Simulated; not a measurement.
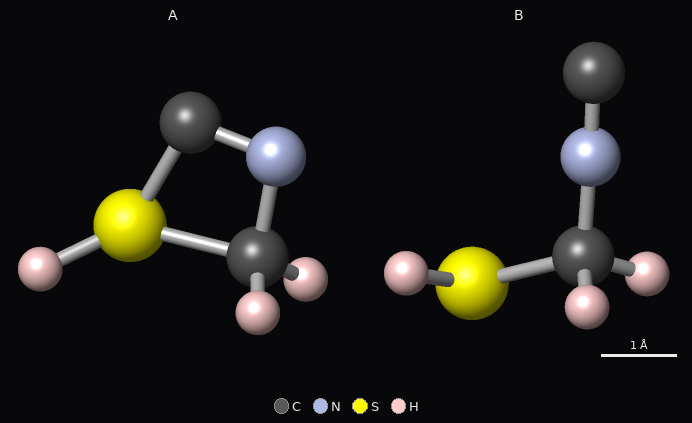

Two geometries of C2H3NS, drawn at one scale. One is the start of a relaxation, the other its converged end. Style: ball-and-stick. Shown at a tilt.

Theory: RKS PBE-D4/def2-SVP. Settings: force threshold 0.03 eV/Å; at most 250 steps.

Which of the two is the end point?

Answer. Structure B is the relaxed one. A C atom moves most after the best rigid fit: 1.16 Å. By element the largest moves are C 1.16 Å, S 0.96 Å, N 0.45 Å, H 0.37 Å. Some distances before and after: C–S 1.750 → 3.741 Å, C–C 2.023 → 2.601 Å, N–S 2.402 → 2.742 Å, C–N 1.278 → 1.188 Å. Bonds break, among them: C–S (1.75 → 3.74 Å). Among the angles between lasting bonds that change: C–N–C 95.4° → 178.3°, C–S–H 132.1° → 95.5°, N–C–S 92.5° → 114.5°. Among other motions, groups turn about C–S by about 60°. After 13 accepted moves (14 points after the start) the energy has fallen by 92.3 kcal/mol. The largest force component goes from 5.7 to 0.011 eV/Å. The line search rejected the trial step at point 13 of the run, counted from 0.

Timing: the run behind this (7 atoms in its input) took 18 s of wall time on 2 threads of Arm Neoverse V1. Launch command: `dft run in.yaml --threads 2 --pin off --events-out ev --progress --plain --max-ram 4352MiB`. The host was shared with other jobs. The program was a development build.
